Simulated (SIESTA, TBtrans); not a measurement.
# 5 layers of MgO(001) between V(100) leads (relaxed at zero bias, lead layers held): electron transport

Which level of theory is enough for the transmission of 5 layers of MgO(001) between V(100) leads (relaxed at zero bias, lead layers held)? The current runs along the third cell vector; the first and last atoms are layers of the leads.

Method: PBE, numerical atomic orbitals (DZP), PseudoDojo norm-conserving files converted to PSML; other levels are named step by step, in the first sound run; inputs show where later runs differ, in SIESTA 5.4.2 and TBtrans 5.4.2.

## Step 1: The starting structure

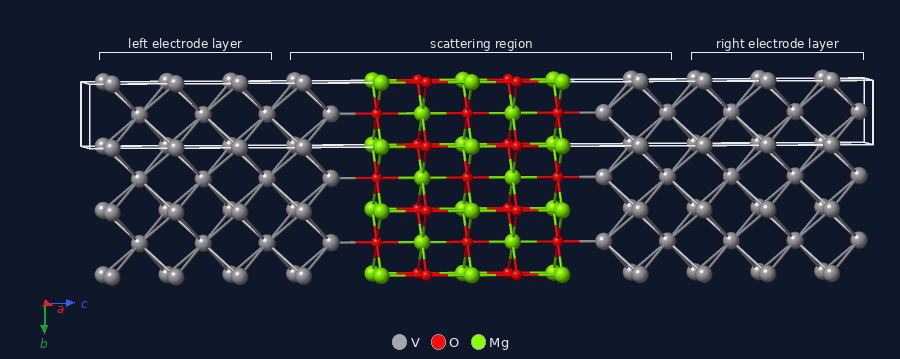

The starting structure, seen from the side, with the c axis across the page (vanadium grey, oxygen red, magnesium green). 1×3×1 cells are drawn. Some periodic images of atoms are drawn too.

The cell holds 27 atoms: 17 V, 5 O and 5 Mg. Cell: a = 2.990 Å, b = 2.990 Å, c = 36.700 Å, α = 90.0°, β = 90.0°, γ = 90.0°. Regions: left electrode layer, 6 atoms (6 V); scattering region, 15 atoms (5 V, 5 O and 5 Mg); right electrode layer, 6 atoms (6 V). The structure's axis is c.

## Step 2: Relaxing the channel

Contact distances set the coupling to the leads, so they are relaxed before any transport step; the lead layers are held so that they stay copies of the electrode cell.

RELAX.fdf

```
SystemLabel RELAX
NumberOfAtoms 27
NumberOfSpecies 3
%block ChemicalSpeciesLabel
  1 23 V
  2 8 O
  3 12 Mg
%endblock ChemicalSpeciesLabel
LatticeConstant 1.0 Ang
%block LatticeVectors
  2.990000 0.000000 0.000000
  0.000000 2.990000 0.000000
  0.000000 0.000000 36.700000
%endblock LatticeVectors
AtomicCoordinatesFormat Ang
%block AtomicCoordinatesAndAtomicSpecies
  0.000000 0.000000 0.747500 1
  1.495000 1.495000 2.242500 1
  0.000000 0.000000 3.737500 1
  1.495000 1.495000 5.232500 1
  0.000000 0.000000 6.727500 1
  1.495000 1.495000 8.222500 1
  0.000000 0.000000 9.717500 1
  1.495000 1.495000 11.212500 1
  1.495000 1.495000 13.362500 2
  0.000000 0.000000 13.362500 3
  0.000000 0.000000 15.482500 2
  1.495000 1.495000 15.482500 3
  1.495000 1.495000 17.602500 2
  0.000000 0.000000 17.602500 3
  0.000000 0.000000 19.722500 2
  1.495000 1.495000 19.722500 3
  1.495000 1.495000 21.842500 2
  0.000000 0.000000 21.842500 3
  1.495000 1.495000 23.992500 1
  0.000000 0.000000 25.487500 1
  1.495000 1.495000 26.982500 1
  0.000000 0.000000 28.477500 1
  1.495000 1.495000 29.972500 1
  0.000000 0.000000 31.467500 1
  1.495000 1.495000 32.962500 1
  0.000000 0.000000 34.457500 1
  1.495000 1.495000 35.952500 1
%endblock AtomicCoordinatesAndAtomicSpecies
XC.Functional GGA
XC.Authors PBE
PAO.BasisSize DZP
PAO.EnergyShift 0.01 Ry
PAO.SplitNorm 0.15
Mesh.Cutoff 200 Ry
ElectronicTemperature 1200 K
Spin non-polarized
MaxSCFIterations 100
SCF.MustConverge false
SCF.DM.Tolerance 0.001
SCF.H.Tolerance 0.01 eV
SCF.Mixer.Method Pulay
SCF.Mixer.Weight 0.1
SCF.Mixer.History 8
WriteMullikenPop 1
%block kgrid.MonkhorstPack
  4 0 0 0.0
  0 4 0 0.0
  0 0 1 0.0
%endblock kgrid.MonkhorstPack
Diag.ParallelOverK true
MD.TypeOfRun Broyden
MD.Steps 14
MD.MaxForceTol 0.1 eV/Ang
MD.MaxDispl 0.15 Ang
Geometry.Must.Converge false
WriteForces true
WriteMDXmol true
%block Geometry.Constraints
  atom [1 -- 6]
  atom [22 -- 27]
%endblock Geometry.Constraints
```

Command:

```
$ OMP_NUM_THREADS=1 mpirun -n 4 siesta RELAX.fdf > relax.out
```

What it wrote:

```text
[set-up: chosen lines alone; mixer, timer, moment and ruler lines and repeats of a warning are left out throughout]
                           *  WELCOME TO SIESTA  *
reinit: Reading from file RELAX.fdf
reinit: System Label: RELAX
Semicore shell(s) with  8 electrons included in the valence for V
Semicore shell(s) with  8 electrons included in the valence for Mg
%block PAO.Basis                 # Define Basis set
# WARNING: This information might be incomplete!
V                     5                    # Species label, number of l-shells
 n=3   0   1                         # n, l, Nzeta
   2.705
   1.000
 n=4   0   2                         # n, l, Nzeta
   7.341      5.463
   1.000      1.000
 n=3   1   1                         # n, l, Nzeta
   3.021
   1.000
 n=4   1   1                         # n, l, Nzeta
   7.341
   1.000
 n=3   2   2                         # n, l, Nzeta
   4.839      3.154
   1.000      1.000
O                     2                    # Species label, number of l-shells
 n=2   0   2                         # n, l, Nzeta
   3.532      2.299
   1.000      1.000
 n=2   1   2 P   1                   # n, l, Nzeta, Polarization, NzetaPol
   4.300      2.782
   1.000      1.000
Mg                    4                    # Species label, number of l-shells
 n=2   0   1                         # n, l, Nzeta
   2.332
   1.000
 n=3   0   2                         # n, l, Nzeta
   7.124      5.248
   1.000      1.000
 n=2   1   1                         # n, l, Nzeta
   2.593
   1.000
 n=3   1   1                         # n, l, Nzeta
   7.124
   1.000
%endblock PAO.Basis
siesta: System type = bulk
initatomlists: Number of atoms, orbitals, and projectors:     27   433   411
redata: Spin configuration                          = none
redata: Mesh Cutoff                                 =   200.0000 Ry
redata: Max. number of SCF Iter                     =      100
Total number of electrons:   301.000000
siesta: k-grid: Number of k-points = 11
  [ 1 -- 6 ]
  [ 22 -- 27 ]
                        Begin Broyden opt. move =      0
Attempting to read DM from file... Failed...
InitMesh: MESH = 30 x 30 x 320 = 288000
InitMesh: Mesh cutoff (required, used) =   200.000   210.121 Ry
[...]
iscf     Eharris(eV)        E_KS(eV)     FreeEng(eV)     dDmax    Ef(eV) dHmax(eV)
   scf:    1   -43583.704546   -44232.392135   -44232.904422  1.301269 -5.077994111.469356
   scf:    2   198147.158218    34001.375008    34000.955312 10.460789 -3.561542**********
   scf:    3   -52518.754468   -44014.233342   -44015.162487 10.358602 -5.194746118.540963
   scf:    4   -44110.353444   -44235.343599   -44236.255862  0.645008 -5.241835153.031878
   scf:    5   -44216.236447   -44419.345991   -44419.927917  0.356787 -5.236585 46.866871
   scf:    6   -44448.238876   -44454.169364   -44454.940094  0.200799 -5.350242 24.073212
   scf:    7   -44423.964807   -44451.506493   -44452.322768  0.103139 -5.375143 27.365578
   scf:    8   -43552.767153   -44149.479689   -44150.522615  0.476522 -5.620596148.343642
   scf:    9   -44503.987699   -44359.967970   -44361.015818  0.309311 -5.612186 85.951030
   scf:   10   -44366.849242   -44458.302800   -44459.148533  0.444724 -5.581470 26.342269
   scf:   11   -44377.512924   -44423.852581   -44424.641555  0.086041 -5.569642 54.932210
   scf:   12   -44443.572983   -44434.180113   -44434.984141  0.027206 -5.562783 48.622858
[... 234 or more further cycles, with the geometry moves between them ...]
   scf:   18   -44470.461085   -44470.464633   -44471.332926  0.003722 -5.567095  0.250179
   scf:   19   -44470.456825   -44470.462976   -44471.331578  0.002884 -5.565250  0.231266
   scf:   20   -44470.460373   -44470.464124   -44471.332407  0.001667 -5.566080  0.361983
   scf:   21   -44470.464978   -44470.465189   -44471.333473  0.000822 -5.565180  0.200460
   scf:   22   -44470.465213   -44470.465463   -44471.333844  0.000444 -5.564872  0.098856
   scf:   23   -44470.465216   -44470.465435   -44471.334015  0.000563 -5.563396  0.040413
   scf:   24   -44470.465421   -44470.465456   -44471.334049  0.000274 -5.562798  0.026088
   scf:   25   -44470.465175   -44470.465386   -44471.333979  0.000286 -5.562863  0.082162
   scf:   26   -44470.465529   -44470.465499   -44471.334059  0.000261 -5.562857  0.010051
   scf:   27   -44470.465484   -44470.465494   -44471.334062  0.000116 -5.562774  0.013376
   scf:   28   -44470.465484   -44470.465495   -44471.334058  0.000094 -5.562659  0.023948
   scf:   29   -44470.465470   -44470.465487   -44471.334065  0.000083 -5.562638  0.004033
SCF Convergence by DM+H criterion
max |DM_out - DM_in|         :     0.0000827748
max |H_out - H_in|      (eV) :     0.0040328829
SCF cycle converged after 29 iterations
[...]
siesta: E_KS(eV) =           -44470.4655
[...]
Max    0.052582    constrained
[...]
outcoor: Relaxed atomic coordinates (Ang):
[...]
siesta: Final energy (eV):
siesta:  Band Struct. =  -10258.684381
siesta:       Kinetic =   20260.506627
siesta:       Hartree =   13510.741181
siesta:         Edftu =       0.000000
siesta:       Eso     =       0.000000
siesta:    Ext. field =       0.000000
siesta:         Exch. =   -6532.515732
siesta:         Corr. =    -423.937826
siesta:     Bulk bias =       0.000000
siesta:   Exch.-corr. =   -6956.453559
siesta:  Ion-electron =  -50141.779643
siesta:       Ion-ion =  -21143.480093
siesta:       Ekinion =       0.000000
siesta: D3 dispersion =       0.000000
siesta:         Total =  -44470.465487
siesta:         Fermi =      -5.562638
siesta: Atomic forces (eV/Ang):
siesta:      1    0.000000    0.000000   -0.035368
siesta:      2   -0.000000   -0.000000    0.033810
siesta:      3    0.000000    0.000000   -0.067649
siesta:      4    0.000000    0.000000    0.087978
siesta:      5   -0.000000   -0.000000   -0.086783
siesta:      6    0.000000    0.000000    0.320143
siesta:      7    0.000000    0.000000   -0.049585
siesta:      8    0.000000    0.000000   -0.039232
siesta:      9   -0.000000    0.000001   -0.019190
siesta:     10    0.000000   -0.000001    0.005725
siesta:     11   -0.000000    0.000000   -0.048377
siesta:     12   -0.000000    0.000001   -0.036393
siesta:     13    0.000000    0.000000    0.001653
siesta:     14   -0.000000   -0.000001    0.001691
siesta:     15    0.000000    0.000001    0.052582
siesta:     16   -0.000000   -0.000000    0.018260
siesta:     17   -0.000000   -0.000000    0.009662
siesta:     18    0.000000   -0.000000   -0.014718
siesta:     19    0.000000   -0.000000    0.003724
siesta:     20   -0.000000    0.000000   -0.006575
siesta:     21    0.000000   -0.000000    0.009875
siesta:     22    0.000000   -0.000000   -0.067396
siesta:     23   -0.000000    0.000000   -0.139443
siesta:     24   -0.000000    0.000000    0.051919
siesta:     25   -0.000000    0.000000   -0.038129
siesta:     26    0.000000    0.000000    0.034015
siesta:     27   -0.000000   -0.000000    0.007311
siesta: ----------------------------------------
siesta:    Tot    0.000000    0.000000   -0.010488
[...]
WARNING: BASIS_ENTHALPY and BASIS_HARRIS_ENTHALPY files are deprecated. They will be removed in future releases.
[...]
Mulliken Atomic Populations:
Atom #   charge [q] valence [e]  Species
     1    -0.000318   13.000318  V
     2    -0.001467   13.001467  V
     3     0.000411   12.999589  V
     4     0.000456   12.999544  V
     5    -0.001191   13.001191  V
     6     0.008361   12.991639  V
     7    -0.021917   13.021917  V
     8     0.196861   12.803139  V
     9    -0.833022    6.833022  O
    10     0.668235    9.331765  Mg
    11    -0.908195    6.908195  O
    12     0.897218    9.102782  Mg
    13    -0.919053    6.919053  O
    14     0.906663    9.093337  Mg
    15    -0.907313    6.907313  O
    16     0.897420    9.102580  Mg
    17    -0.834921    6.834921  O
    18     0.666421    9.333579  Mg
    19     0.198488   12.801512  V
    20    -0.024247   13.024247  V
    21     0.009639   12.990361  V
    22     0.001741   12.998259  V
    23    -0.000446   13.000446  V
    24    -0.000659   13.000659  V
    25    -0.000953   13.000953  V
    26    -0.000654   13.000654  V
    27     0.002438   12.997562  V
--------------------
 Total     0.000000
[...]
Job completed
Job completed
```

It took 8.2 min on 4 MPI ranks of Arm Neoverse V1, shared host; peak memory 1.1 GiB.

Relaxation path:

| step | energy less that of the first step (eV) |
| --- | --- |
| 1 | 0.0000 |
| 2 | -0.1158 |
| 3 | -0.2666 |
| 4 | -0.2949 |
| 5 | -0.3177 |
| 6 | -0.3087 |

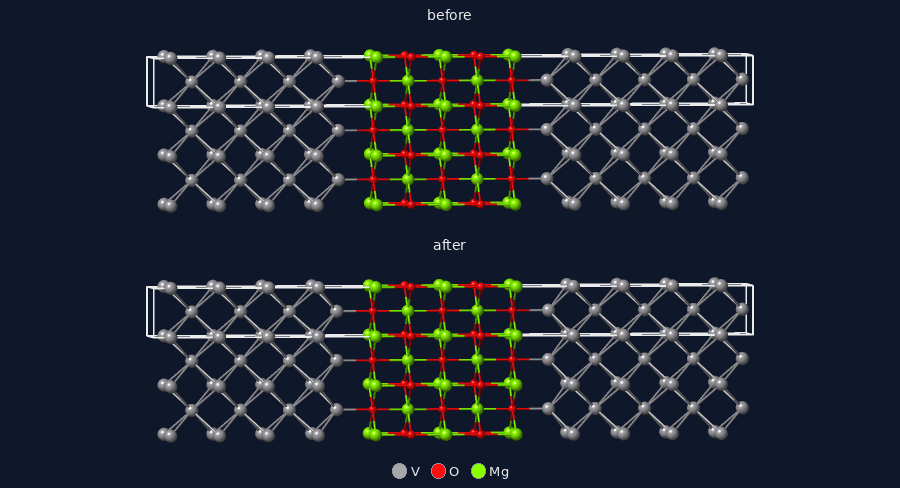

The structure before and after the relaxation, drawn at the same scale.

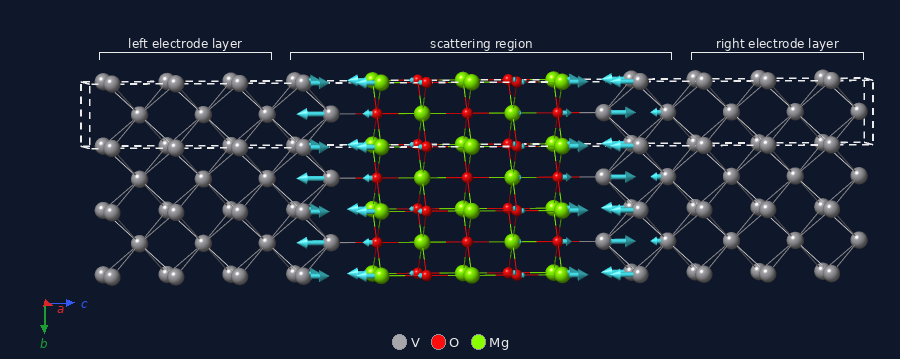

Displacements in the relaxation, exaggerated; the longest in the cell stands for 0.10 Å. 1×3×1 cells are drawn. Some periodic images of atoms are drawn too.

The atoms that moved most (Å):

| atom | dx | dy | dz | length |
| --- | --- | --- | --- | --- |
| V8 | 0.000 | 0.000 | -0.098 | 0.098 |
| V19 | 0.000 | 0.000 | 0.090 | 0.090 |
| V20 | 0.000 | 0.000 | -0.084 | 0.084 |
| Mg18 | 0.000 | 0.000 | 0.070 | 0.070 |
| V7 | 0.000 | 0.000 | 0.068 | 0.068 |
| Mg10 | 0.000 | 0.000 | -0.068 | 0.068 |
| V21 | 0.000 | 0.000 | -0.037 | 0.037 |
| O9 | 0.000 | 0.000 | -0.035 | 0.035 |

The relaxed structure:

```cif
data_structure
_symmetry_space_group_name_H-M 'P 1'
_symmetry_Int_Tables_number 1
_cell_length_a 2.9900
_cell_length_b 2.9900
_cell_length_c 36.7000
_cell_angle_alpha 90.000
_cell_angle_beta 90.000
_cell_angle_gamma 90.000
_cell_volume 328.10
loop_
_atom_site_label
_atom_site_type_symbol
_atom_site_fract_x
_atom_site_fract_y
_atom_site_fract_z
_atom_site_occupancy
V1 V 0.00000 0.00000 0.02037 1
V2 V 0.50000 0.50000 0.06110 1
V3 V 0.00000 0.00000 0.10184 1
V4 V 0.50000 0.50000 0.14257 1
V5 V 0.00000 0.00000 0.18331 1
V6 V 0.50000 0.50000 0.22405 1
V7 V 0.00000 0.00000 0.26665 1
V8 V 0.50000 0.50000 0.30283 1
O9 O 0.50000 0.50000 0.36315 1
Mg10 Mg 0.00000 0.00000 0.36225 1
O11 O 0.00000 0.00000 0.42146 1
Mg12 Mg 0.50000 0.50000 0.42172 1
O13 O 0.50000 0.50000 0.47962 1
Mg14 Mg 0.00000 0.00000 0.47961 1
O15 O 0.00000 0.00000 0.53781 1
Mg16 Mg 0.50000 0.50000 0.53762 1
O17 O 0.50000 0.50000 0.59608 1
Mg18 Mg 0.00000 0.00000 0.59706 1
V19 V 0.50000 0.50000 0.65619 1
V20 V 0.00000 0.00000 0.69220 1
V21 V 0.50000 0.50000 0.73422 1
V22 V 0.00000 0.00000 0.77595 1
V23 V 0.50000 0.50000 0.81669 1
V24 V 0.00000 0.00000 0.85743 1
V25 V 0.50000 0.50000 0.89816 1
V26 V 0.00000 0.00000 0.93890 1
V27 V 0.50000 0.50000 0.97963 1
```

Numbers from this step:

| Property | Result |
| --- | --- |
| free energy | -44471.3341 eV |
| Fermi energy | -5.563 eV |
| orbitals | 433 |
| largest force component on a free atom | 0.05258 eV/Å |
| geometry steps | 7 |

The path lists 6 of the run's 7 geometries; the energy of the last one is missing from the table. From the first geometry to the last the energy changes by -0.319 eV.

## Step 3: Bulk run of the lead

This step: PBE, numerical atomic orbitals (DZP), PseudoDojo norm-conserving files converted to PSML; periodic bulk run (SIESTA 5.4.2).

System of this step: principal layer of the lead. The cell holds 6 atoms: 6 V. Its edges and angles: a = 2.990 Å, b = 2.990 Å, c = 8.970 Å, α = 90.0°, β = 90.0°, γ = 90.0°. The structure's axis is c.

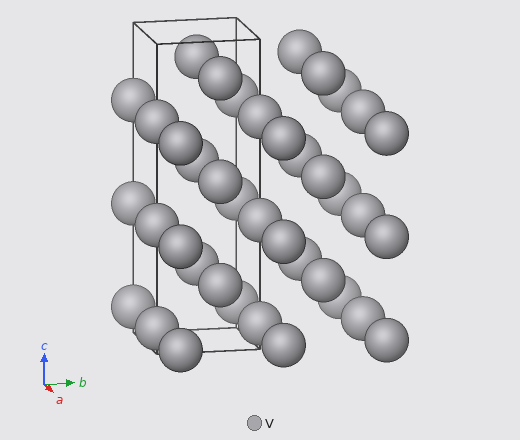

The cell of this step (vanadium grey). 2×2×1 cells are drawn. Some periodic images of atoms are drawn too.

The half-infinite leads enter through self-energies, which come from the Hamiltonian of one bulk principal layer. This run also gives the lead's Fermi level, to which the junction is matched.

ELEC.fdf

```
SystemLabel ELEC
NumberOfAtoms 6
NumberOfSpecies 3
%block ChemicalSpeciesLabel
  1 23 V
  2 8 O
  3 12 Mg
%endblock ChemicalSpeciesLabel
LatticeConstant 1.0 Ang
%block LatticeVectors
  2.990000 0.000000 0.000000
  0.000000 2.990000 0.000000
  0.000000 0.000000 8.970000
%endblock LatticeVectors
AtomicCoordinatesFormat Ang
%block AtomicCoordinatesAndAtomicSpecies
  0.000000 0.000000 0.747500 1
  1.495000 1.495000 2.242500 1
  0.000000 0.000000 3.737500 1
  1.495000 1.495000 5.232500 1
  0.000000 0.000000 6.727500 1
  1.495000 1.495000 8.222500 1
%endblock AtomicCoordinatesAndAtomicSpecies
XC.Functional GGA
XC.Authors PBE
PAO.BasisSize DZP
PAO.EnergyShift 0.01 Ry
PAO.SplitNorm 0.15
Mesh.Cutoff 300 Ry
ElectronicTemperature 300 K
Spin non-polarized
MaxSCFIterations 200
SCF.MustConverge true
SCF.DM.Tolerance 0.0001
SCF.H.Tolerance 0.001 eV
SCF.Mixer.Method Pulay
SCF.Mixer.Weight 0.05
SCF.Mixer.History 10
WriteMullikenPop 1
%block kgrid.MonkhorstPack
  10 0 0 0.0
  0 10 0 0.0
  0 0 12 0.0
%endblock kgrid.MonkhorstPack
Diag.ParallelOverK true
TS.HS.Save true
TS.DE.Save true
```

Command:

```
$ OMP_NUM_THREADS=1 mpirun -n 4 siesta ELEC.fdf > periodic.lead.out
```

What it wrote:

```text
[set-up: chosen lines alone; mixer, timer, moment and ruler lines and repeats of a warning are left out throughout]
                           *  WELCOME TO SIESTA  *
reinit: Reading from file ELEC.fdf
reinit: System Label: ELEC
Semicore shell(s) with  8 electrons included in the valence for V
Semicore shell(s) with  8 electrons included in the valence for Mg
%block PAO.Basis                 # Define Basis set
# WARNING: This information might be incomplete!
V                     5                    # Species label, number of l-shells
 n=3   0   1                         # n, l, Nzeta
   2.705
   1.000
 n=4   0   2                         # n, l, Nzeta
   7.341      5.463
   1.000      1.000
 n=3   1   1                         # n, l, Nzeta
   3.021
   1.000
 n=4   1   1                         # n, l, Nzeta
   7.341
   1.000
 n=3   2   2                         # n, l, Nzeta
   4.839      3.154
   1.000      1.000
O                     2                    # Species label, number of l-shells
 n=2   0   2                         # n, l, Nzeta
   3.532      2.299
   1.000      1.000
 n=2   1   2 P   1                   # n, l, Nzeta, Polarization, NzetaPol
   4.300      2.782
   1.000      1.000
Mg                    4                    # Species label, number of l-shells
 n=2   0   1                         # n, l, Nzeta
   2.332
   1.000
 n=3   0   2                         # n, l, Nzeta
   7.124      5.248
   1.000      1.000
 n=2   1   1                         # n, l, Nzeta
   2.593
   1.000
 n=3   1   1                         # n, l, Nzeta
   7.124
   1.000
%endblock PAO.Basis
siesta: System type = bulk
initatomlists: Number of atoms, orbitals, and projectors:      6   114   108
redata: Spin configuration                          = none
redata: Mesh Cutoff                                 =   300.0000 Ry
redata: Max. number of SCF Iter                     =      200
Total number of electrons:    78.000000
siesta: k-grid: Number of k-points = 660
Attempting to read DM from file... Failed...
InitMesh: MESH = 32 x 32 x 96 = 98304
InitMesh: Mesh cutoff (required, used) =   300.000   316.563 Ry
[...]
iscf     Eharris(eV)        E_KS(eV)     FreeEng(eV)     dDmax    Ef(eV) dHmax(eV)
   scf:    1   -11959.954222   -12036.269662   -12036.288496  1.303926 -5.269869  7.594590
   scf:    2   -12040.574528   -12038.461755   -12038.480502  0.026254 -5.426381  6.708131
   scf:    3   -12049.135493   -12046.202257   -12046.229291  0.187961 -6.685976  0.128820
   scf:    4   -12046.207005   -12046.207842   -12046.234335  0.006885 -6.641544  0.111483
   scf:    5   -12046.210424   -12046.209485   -12046.236016  0.011800 -6.669120  0.005116
   scf:    6   -12046.209677   -12046.209600   -12046.236062  0.001304 -6.667695  0.010356
   scf:    7   -12046.209608   -12046.209605   -12046.236071  0.000466 -6.670998  0.002498
   scf:    8   -12046.209602   -12046.209603   -12046.236072  0.000039 -6.671396  0.001246
   scf:    9   -12046.209603   -12046.209603   -12046.236072  0.000005 -6.671455  0.001036
mix: Pulay -- inversion failed, > SVD [rank/size] 4 / 8
   scf:   10   -12046.209603   -12046.209603   -12046.236072  0.000049 -6.671114  0.001761
   scf:   11   -12046.209603   -12046.209603   -12046.236072  0.000008 -6.671075  0.001820
   scf:   12   -12046.209600   -12046.209601   -12046.236072  0.000051 -6.671513  0.000526
SCF Convergence by DM+H criterion
max |DM_out - DM_in|         :     0.0000507764
max |H_out - H_in|      (eV) :     0.0005260529
SCF cycle converged after 12 iterations
[...]
siesta: E_KS(eV) =           -12046.2096
[...]
Max    0.000000    constrained
[...]
siesta: Final energy (eV):
siesta:  Band Struct. =   -2677.860837
siesta:       Kinetic =    4985.191040
siesta:       Hartree =    2337.886628
siesta:         Edftu =       0.000000
siesta:       Eso     =       0.000000
siesta:    Ext. field =       0.000000
siesta:         Exch. =   -1753.594513
siesta:         Corr. =    -116.062084
siesta:     Bulk bias =       0.000000
siesta:   Exch.-corr. =   -1869.656597
siesta:  Ion-electron =  -10451.710813
siesta:       Ion-ion =   -7047.919859
siesta:       Ekinion =       0.000000
siesta: D3 dispersion =       0.000000
siesta:         Total =  -12046.209601
siesta:         Fermi =      -6.671513
[...]
WARNING: BASIS_ENTHALPY and BASIS_HARRIS_ENTHALPY files are deprecated. They will be removed in future releases.
[...]
Mulliken Atomic Populations:
Atom #   charge [q] valence [e]  Species
     1    -0.000000   13.000000  V
     2     0.000000   13.000000  V
     3     0.000000   13.000000  V
     4    -0.000000   13.000000  V
     5    -0.000000   13.000000  V
     6     0.000000   13.000000  V
--------------------
 Total    -0.000000
[...]
Job completed
Job completed
```

Elapsed: 34 s, on 4 MPI ranks; peak memory 0.78 GiB.

Numbers from this step:

| Item | Value |
| --- | --- |
| free energy | -12046.2361 eV |
| Fermi energy | -6.672 eV |
| orbitals | 114 |
| largest coupling past the next principal layer | 0 eV |

SIESTA lists orbital radii in bohr. The longest on the lead's atoms, 7.34 bohr, is 3.88 Å, so two such orbitals overlap up to 7.77 Å; the nearest atoms of layers two apart are 10.68 Å apart. The projectors of the pseudopotentials let the Hamiltonian reach a little farther than the overlap.

The open system couples each principal layer to its neighbours alone. The stored Hamiltonian has no element past the next layer.

(Continued in part 2 of 3.)

[Logs are printed without paths, hosts, clocks, repeated set-up lines and the standing remarks that a program may print on its own settings, such as how far it seeks lower states.]

[Hosts, paths, dates, database ids (printed as entryN), source tags and the programs' standing remarks are cut or masked in the printed files.]

[The hand estimate by Mott's formula is printed only where it lies within 25 % of the full integral.]
